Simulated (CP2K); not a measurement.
# C2H7NO2Si (SMILES OC/N=C/[SiH2]O): a chain of runs

We compute a structure relaxation (GFN2-xTB), then the harmonic vibrations of C2H7NO2Si. 

Program for the calculation: CP2K 2026.2.

1 further run of the same task is left out (set aside as unsound or not needed).

## Step 1: Starting point

The species is C2H7NO2Si (13 atoms), meant as a singlet with charge 0. As SMILES, `OC/N=C/[SiH2]O`. All atoms were displaced at random from a relaxed shape. The run starts from this shape.

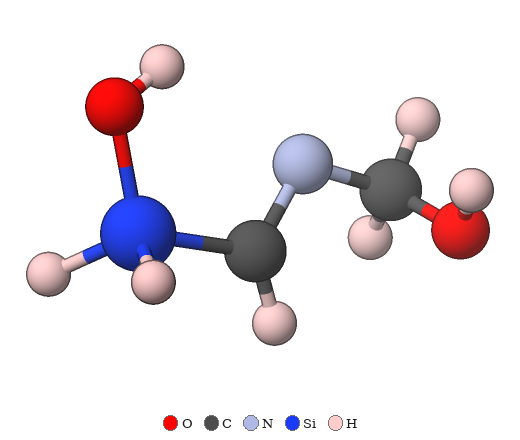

Viewed from a chosen angle; oxygen red, carbon dark grey, nitrogen light blue, silicon blue, hydrogen pink.

## Step 2: A geometry optimisation at GFN2-xTB (run 1)

gas.inp reads:

```
&GLOBAL
    PROJECT_NAME gas
    RUN_TYPE GEO_OPT
    PRINT_LEVEL LOW
&END
&FORCE_EVAL
    METHOD QS
    &DFT
        &QS
            METHOD XTB
            EPS_DEFAULT 1.0E-10
            &XTB
                GFN_TYPE TBLITE
                &TBLITE
                    METHOD GFN2
                &END
                CHECK_ATOMIC_CHARGES F
            &END
        &END
        &POISSON
            PERIODIC NONE
            POISSON_SOLVER ANALYTIC
        &END
        &SCF
            SCF_GUESS ATOMIC
            EPS_SCF 1.0E-07
            MAX_SCF 150
            ADDED_MOS 8
            &DIAGONALIZATION
                ALGORITHM STANDARD
            &END
            &MIXING
                METHOD DIRECT_P_MIXING
                ALPHA 0.4
            &END
            &SMEAR ON
                METHOD FERMI_DIRAC
                ELECTRONIC_TEMPERATURE [K] 300
            &END
        &END
        &PRINT
            &MOMENTS
                PERIODIC F
                REFERENCE COM
                MAX_MOMENT 1
            &END
            &MULLIKEN OFF
            &END
            &HIRSHFELD OFF
            &END
        &END
    &END
    &SUBSYS
        &CELL
            ABC 13.2 13.2 11.6
            PERIODIC NONE
        &END
        &COORD
            O     -1.379959     2.082890    -0.487519
            C     -1.758700     0.957620     0.045415
            N     -0.593706     0.184773     0.501328
            C      0.219085    -0.232183    -0.588733
            Si     1.677952    -1.311924    -0.213230
            O      1.937129    -1.455855     1.507173
            H     -0.746846     2.523721     0.084681
            H     -2.330997     1.166188     0.934969
            H     -2.335354     0.395617    -0.625651
            H     -0.188676    -0.174395    -1.587865
            H      2.817237    -0.669992    -0.787277
            H      1.573603    -2.670745    -0.735516
            H      1.239764    -1.026267     1.976459
        &END
        &TOPOLOGY
            &CENTER_COORDINATES
            &END
        &END
    &END
&END
&MOTION
    &GEO_OPT
        OPTIMIZER BFGS
        MAX_ITER 100
        MAX_FORCE 1.0E-04
        RMS_FORCE 6.7E-05
    &END
    &PRINT
        &TRAJECTORY
            &EACH
                GEO_OPT 1
            &END
        &END
        &FORCES ON
            &EACH
                GEO_OPT 1
            &END
        &END
        &RESTART OFF
        &END
        &RESTART_HISTORY OFF
        &END
    &END
&END
```

On the command line:

```bash
$ OMP_NUM_THREADS=1 cp2k.psmp -i gas.inp > gas.out 2>&1
```

Log:

```text
CP2K| version string:                                       CP2K version 2026.2
 CP2K| Input file name                                                   gas.inp

 GLOBAL| Basis set file name                                           BASIS_SET
 GLOBAL| Potential file name                                           POTENTIAL
 GLOBAL| Coordinate file name                                      __STD_INPUT__
 GLOBAL| Method name                                                        CP2K
 GLOBAL| Project name                                                        gas
 GLOBAL| Run type                                                        GEO_OPT
 GLOBAL| FFT library                                                       FFTW3
 GLOBAL| Diagonalization library                                       ScaLAPACK
 GLOBAL| Global print level                                                  LOW
 GLOBAL| Total number of message passing processes                             1
 GLOBAL| Number of threads for this process                                    1
 GLOBAL| CPU model name                                 Intel(R) Xeon(R) 6975P-C

 GENERATE|  Preliminary Number of Bonds generated:                             0
 GENERATE|  Achieved consistency in connectivity generation.

                  #####   #####        #     #   #     #       #
                 #     # #     #      #    ##### #     #   # #####  ####
                 #     # #           #       #   ###   #       #   #    #
                 #     #  #####     #        #   #  #  #   #   #   ######
                 #   # #       #   #         #   #   # #   #   #   #
                 #    #  #     #  #          #   #  #  # # #   #    #   #
                  #### #  #####  #           #   ###   ##  #   #     ###

                                   GFN2-xTB
                                 Version 0.0

 TOTAL NUMBERS AND MAXIMUM NUMBERS

  Total number of            - Atomic kinds:                                   5
                             - Atoms:                                         13
                             - Shell sets:                                    20
                             - Shells:                                        20
                             - Primitive Cartesian functions:                 72
                             - Cartesian basis functions:                     37
                             - Spherical basis functions:                     36

  Maximum angular momentum of the orbital basis functions:                     2

 SCF PARAMETERS         Density guess:                                    ATOMIC
                        --------------------------------------------------------
                        max_scf:                                             150
                        max_scf_history:                                       0
                        max_diis:                                              4
                        --------------------------------------------------------
                        eps_scf:                                        1.00E-07
                        eps_scf_history:                                0.00E+00
                        eps_diis:                                       1.00E-01
                        eps_eigval:                                     1.00E-05
                        --------------------------------------------------------
                        level_shift [a.u.]:                             0.000000
                        added MOs                                        18    0
                        --------------------------------------------------------
                        Mixing method:                           DIRECT_P_MIXING
                        --------------------------------------------------------
                        Smear method:                                FERMI_DIRAC
                        Electronic temperature [K]:                        300.0
                        Electronic temperature [a.u.]:                  9.50E-04
                        Accuracy threshold:                             1.00E-10
                        --------------------------------------------------------
                        No outer SCF

 BFGS| Use rational function optimization for step estimation:                NO
 BFGS| Use model Hessian for initial guess:                                  YES
 BFGS| Restart Hessian:                                                       NO
 BFGS| Trust radius:                                                       0.472

 *******************************************************************************
 ***                     STARTING GEOMETRY OPTIMIZATION                      ***
 ***                                   BFGS                                  ***
 *******************************************************************************

 Extrapolation method: initial_guess

 Number of electrons:                                                         36
 Number of occupied orbitals:                                                 18
 Number of molecular orbitals:                                                36

 Number of orbital functions:                                                 36
 Number of independent orbital functions:                                     36

 SCF WAVEFUNCTION OPTIMIZATION

[... 71 lines left out ...]
  Step     Update method      Time    Convergence         Total energy    Change
[... 53 lines left out ...]
 OPT| Maximum step size is converged                                          NO
[... 61 lines left out ...]
 TB_DIPOLE| Dipole type                                             non-periodic
[... 73 lines left out ...]
  Electrostatic energy:                                         0.07624829457249
[... 39 lines left out ...]
 OPT| Maximum gradient is converged                                           NO
[... 56 lines left out ...]
 TB_DIPOLE| Derivative [a.u.]       0.00000000       0.00000000       0.00000000
[... 73 lines left out ...]
  Fermi energy:                                                -0.29640169313153
[... 71 lines left out ...]
  *** SCF run converged in    11 steps ***
[... 38 lines left out ...]
 OPT| Convergence limit for RMS step size                           0.0015000000
[... 56 lines left out ...]
 TB_DIPOLE| Ref. Point [Bohr]      12.54499410      12.30179319      10.75304532
[... 71 lines left out ...]
  Self-consistent dispersion energy:                           -0.00747024145952
[... 41 lines left out ...]
 OPT| Convergence limit for RMS gradient                            0.0000670000
[... 58 lines left out ...]
 OPT| Total energy [hartree]                                      -20.6398260614
[... 67 lines left out ...]
  Total energy:                                               -20.63985024621939
[... 72 lines left out ...]
  Core Hamiltonian energy:                                    -20.89802959520881
[... 37 lines left out ...]
 OPT| RMS step size is converged                                              NO
[... 57 lines left out ...]
 TB_DIPOLE| Moment [a.u.]           0.33448784      -0.22649311       0.33766434
[... 71 lines left out ...]
  Non-self consistent dispersion energy:                        0.00001361442525
[... 41 lines left out ...]
 OPT| RMS gradient is converged                                               NO
[... 67 lines left out ...]
 OPT| Convergence limit for maximum step size                       0.0030000000
[... 58 lines left out ...]
  Total energy (extrapolated to T->0):                        -20.64000656771530
[... 71 lines left out ...]
  Self-consistent dispersion energy:                           -0.00748620365556
[... 41 lines left out ...]
 OPT| Convergence limit for RMS gradient                            0.0000670000
[... 58 lines left out ...]
 OPT| Total energy [hartree]                                      -20.6443749404
[... 67 lines left out ...]
  Total energy:                                               -20.64440008105793
[... 71 lines left out ...]
  Core Hamiltonian energy:                                    -20.90556898040640
[... 37 lines left out ...]
 OPT| RMS step size is converged                                              NO
[... 56 lines left out ...]
 TB_DIPOLE| Moment [a.u.]           0.37932784       0.00752409       0.26131747
[... 70 lines left out ...]
  Non-self consistent dispersion energy:                        0.00001168502215
[... 41 lines left out ...]
 OPT| RMS gradient is converged                                               NO
[... 67 lines left out ...]
 OPT| Convergence limit for maximum step size                       0.0030000000
[... 56 lines left out ...]
  Total energy (extrapolated to T->0):                        -20.64444935029315
[... 70 lines left out ...]
  Repulsive potential energy:                                   0.19168760420037
[... 39 lines left out ...]
 OPT| Convergence limit for maximum gradient                        0.0001000000
[... 53 lines left out ...]
 TB_DIPOLE| Moment [Debye]          0.97816432       0.04127347       0.65625692
[... 71 lines left out ...]
  Electronic entropic energy:                                  -0.00000000000000
[... 58 lines left out ...]
  Step     Update method      Time    Convergence         Total energy    Change
[... 50 lines left out ...]
 OPT| Maximum step size is converged                                          NO
[... 58 lines left out ...]
 TB_DIPOLE| Dipole type                                             non-periodic
[... 69 lines left out ...]
  Electrostatic energy:                                         0.07674770974808
[... 39 lines left out ...]
 OPT| Maximum gradient is converged                                           NO
[... 53 lines left out ...]
 TB_DIPOLE| Derivative [a.u.]       0.00000000       0.00000000       0.00000000
[... 69 lines left out ...]
  Fermi energy:                                                -0.28735274399215

  Total energy:                                               -20.64445906729041
  Total energy (extrapolated to T->0):                        -20.64445906729041

 TB_DIPOLE| Dipole type                                             non-periodic
 TB_DIPOLE| Ref. Point [Bohr]      12.42383013      12.15155936      10.68993057
 TB_DIPOLE| Moment [a.u.]           0.38977036       0.02713831       0.25928243
 TB_DIPOLE| Moment [Debye]          0.99069733       0.06897870       0.65903013
 TB_DIPOLE| Derivative [a.u.]       0.00000000       0.00000000       0.00000000

 ENERGY| Total FORCE_EVAL ( QS ) energy [hartree]            -20.644459067290406

 OPT| **************************************************************************
 OPT| Step number                                                             66
 OPT| Optimization method                                                   BFGS
 OPT| Total energy [hartree]                                      -20.6444590673
 OPT| Effective energy change [hartree]                            -0.0000000997
 OPT| Predicted energy change [hartree]                            -0.0000000702
 OPT| Scaling factor                                                0.5185234048
 OPT| Step size                                                     0.0012701339
 OPT| Trust radius                                                  0.4724315332
 OPT| Decrease in energy                                                     YES
 OPT| Used time [s]                                                        0.024
 OPT|
 OPT| Maximum step size                                             0.0012701339
 OPT| Convergence limit for maximum step size                       0.0030000000
 OPT| Maximum step size is converged                                         YES
 OPT|
 OPT| RMS step size                                                 0.0004673280
 OPT| Convergence limit for RMS step size                           0.0015000000
 OPT| RMS step size is converged                                             YES
 OPT|
 OPT| Maximum gradient                                              0.0000734585
 OPT| Convergence limit for maximum gradient                        0.0001000000
 OPT| Maximum gradient is converged                                          YES
 OPT|
 OPT| RMS gradient                                                  0.0000276907
 OPT| Convergence limit for RMS gradient                            0.0000670000
 OPT| RMS gradient is converged                                              YES
 OPT| **************************************************************************
 OPT| Estimated peak process memory after this step [MiB]                    190

 *******************************************************************************
 ***                    GEOMETRY OPTIMIZATION COMPLETED                      ***
 *******************************************************************************

 write_final_structure: Optimization converged, writing XYZ file gladly:
  gas-FINAL-1_66.xyz

 write_final_structure: Optimization converged, writing CIF file gladly:
  gas-FINAL-1_66.cif

 write_final_structure: Done!

                    Reevaluating energy at the minimum

 Extrapolation method: ASPC

 Number of electrons:                                                         36
 Number of occupied orbitals:                                                 18
 Number of molecular orbitals:                                                36

 Number of orbital functions:                                                 36
 Number of independent orbital functions:                                     36

 SCF WAVEFUNCTION OPTIMIZATION

  Step     Update method      Time    Convergence         Total energy    Change
  ------------------------------------------------------------------------------
     1 TBLite/Diag 0.40E+00    0.0     0.00000007       -20.6444590673 -2.06E+01

  *** SCF run converged in     1 steps ***

  Core Hamiltonian energy:                                    -20.90556741310226
  Repulsive potential energy:                                   0.19184002121960
  Electrostatic energy:                                         0.07675014293231
  Self-consistent dispersion energy:                           -0.00749340217542
  Non-self consistent dispersion energy:                        0.00001158383536
  Correction for halogen bonding:                               0.00000000000000
  Electronic entropic energy:                                  -0.00000000000000
  Fermi energy:                                                -0.28735275052224

  Total energy:                                               -20.64445906729041
  Total energy (extrapolated to T->0):                        -20.64445906729041

 TB_DIPOLE| Dipole type                                             non-periodic
 TB_DIPOLE| Ref. Point [Bohr]      12.42383013      12.15155936      10.68993057
 TB_DIPOLE| Moment [a.u.]           0.38977029       0.02713817       0.25928254
 TB_DIPOLE| Moment [Debye]          0.99069715       0.06897834       0.65903043
 TB_DIPOLE| Derivative [a.u.]       0.00000000       0.00000000       0.00000000

 ENERGY| Total FORCE_EVAL ( QS ) energy [hartree]            -20.644459067290413

 MEMORY| Estimated peak process memory [MiB]                                 190

 -------------------------------------------------------------------------------
 -                                                                             -
 -                                T I M I N G                                  -
 -                                                                             -
 -------------------------------------------------------------------------------
 SUBROUTINE                       CALLS  ASD         SELF TIME        TOTAL TIME
                                MAXIMUM       AVERAGE  MAXIMUM  AVERAGE  MAXIMUM
 CP2K                                 1  1.0    0.003    0.003    2.105    2.105
 cp_geo_opt                           1  2.0    0.000    0.000    2.098    2.098
 geoopt_bfgs                          1  3.0    0.010    0.010    2.098    2.098
 cp_eval_at                          68  4.0    0.007    0.007    2.043    2.043
 qs_forces                           67  5.0    0.005    0.005    2.028    2.028
 qs_energies                         68  6.0    0.003    0.003    1.841    1.841
 scf_env_do_scf                      68  7.0    0.002    0.002    1.472    1.472
 scf_env_do_scf_inner_loop          810  8.0    0.161    0.161    1.468    1.468
 qs_scf_new_mos                     810  9.0    0.007    0.007    0.983    0.983
 cp_dbcsr_plus_fm_fm_t              945 10.9    0.007    0.007    0.524    0.524
 calculate_dm_sparse                878 10.0    0.003    0.003    0.489    0.489
 dbcsr_multiply_generic            1270 12.0    0.027    0.027    0.460    0.460
 rebuild_ks_matrix                  877  9.8    0.001    0.001    0.302    0.302
 build_tblite_ks_matrix             877 10.8    0.286    0.286    0.301    0.301
 copy_dbcsr_to_fm                  1946 10.5    0.011    0.011    0.270    0.270
 -------------------------------------------------------------------------------

 -------------------------------------------------------------------------------
```

Wall time 2.9 s (1 thread of Intel Xeon 6975P-C (Granite Rapids), shared host); peak memory 0.19 GiB.

The path in brief:

| step | energy from the first frame kept (eV) | largest force (eV/Å) |
| --- | --- | --- |
| 1 | 0.0000 | 3.6214 |
| 4 | -0.2803 | 0.3268 |
| 7 | -0.2891 | 0.0876 |
| 10 | -0.2922 | 0.0463 |
| 13 | -0.2945 | 0.1176 |
| 16 | -0.2974 | 0.0553 |
| 19 | -0.3016 | 0.1544 |
| 22 | -0.3162 | 0.2813 |
| 25 | -0.2735 | 1.5730 |
| 28 | -0.3716 | 0.2577 |
| 31 | -0.3880 | 0.1740 |
| 34 | -0.3957 | 0.1111 |
| 37 | -0.4027 | 0.1031 |
| 40 | -0.4054 | 0.0747 |
| 43 | -0.4078 | 0.0811 |
| 46 | -0.4102 | 0.0878 |
| 49 | -0.4124 | 0.1161 |
| 52 | -0.4154 | 0.0594 |
| 55 | -0.4171 | 0.0566 |
| 58 | -0.4174 | 0.0118 |
| 61 | -0.4176 | 0.0189 |
| 64 | -0.4177 | 0.0066 |
| 67 | -0.4177 | 0.0057 |

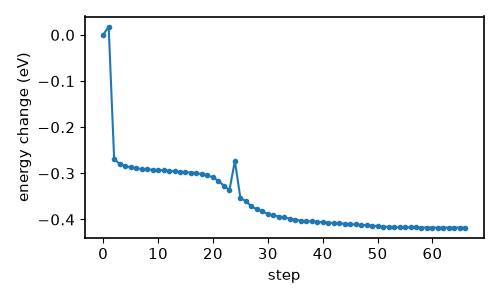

Energy along the run.

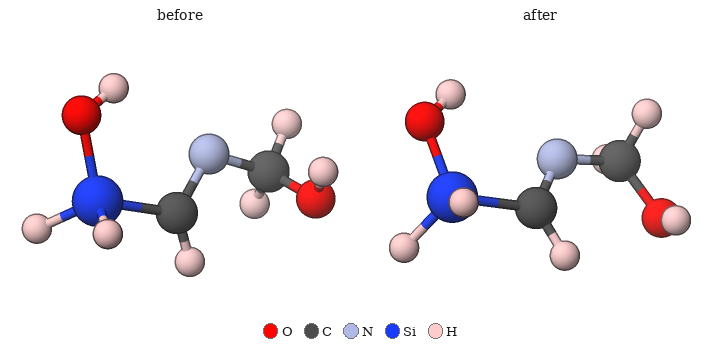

Before and after, at one scale.

After the run. Bond lengths: O1–C2 1.401 Å, C2–N3 1.429 Å, N3–C4 1.262 Å, C4–Si5 1.892 Å, Si5–O6 1.619 Å, O1–H7 0.964 Å, C2–H8 1.103 Å, C2–H9 1.096 Å, C4–H10 1.097 Å, Si5–H11 1.463 Å, Si5–H12 1.462 Å, O6–H13 0.957 Å. Some angles: O1–C2–N3 117.9°, C2–N3–C4 122.8°, N3–C4–Si5 117.6°, C4–Si5–O6 107.4°, O1–C2–H8 111.3°, O1–C2–H9 106.1°, N3–C2–H8 106.2°, N3–C2–H9 107.1°, C2–O1–H7 109.1°, N3–C4–H10 121.5°.

(Continued in part 2 of 2.)
